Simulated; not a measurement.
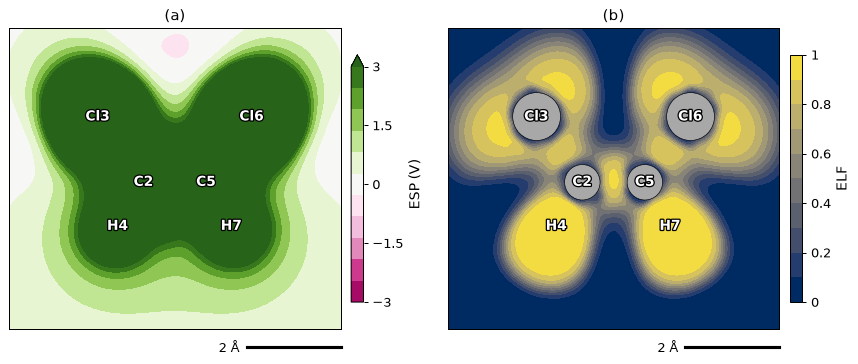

The picture shows: HF···C2H2Cl2. (a) electrostatic potential; (b) ELF on the plane of atoms H4, C2 and C5. Grey discs cover the atomic cores in the ELF map.

The product side of a reaction path; geometry: PBE0-D4/def2-TZVP.

All numbers below come from an electronic-structure code, RKS PBE0-D4/def2-TZVPP.

```xyz
8

F     1.1898   -2.1296   -0.3678
C     0.1734    0.8586   -0.2857
Cl   -0.4524    1.2938   -1.8076
H     1.2215    1.0883   -0.1394
C    -0.5309    0.2960    0.6922
Cl   -2.1858   -0.0914    0.5991
H    -0.0594    0.0645    1.6392
H     0.6438   -1.3803   -0.3302
```

Q: Interpret the plot.

A: Atoms in the plane: C, Cl and H. C–C (1.33 Å): the ELF peaks at about 0.90 between the atoms; a short, multiple covalent bond. C–Cl (1.70 Å): the ELF peaks at about 0.90 between the atoms, as expected for a covalent bond. C–H (1.08 Å): the ELF climbs to about 1 towards the hydrogen, as it does in any bond to H (a covalent bond by its length). The ELF also peaks beside Cl6 and Cl3, away from the bonds: lone-pair regions. Outside the dense part of the complex the potential is most negative (−0.3 V) near Cl3 and Cl6.

Timing: the PBE0-D4/def2-TZVPP run behind this (8 atoms in its input) took 0.85 s on 4 threads of AMD EPYC 9R45. The command was `dft run in.yaml --threads 4 --pin off --events-out ev --progress --plain --max-ram 9574MiB`. The host was shared, and the program was a development build.
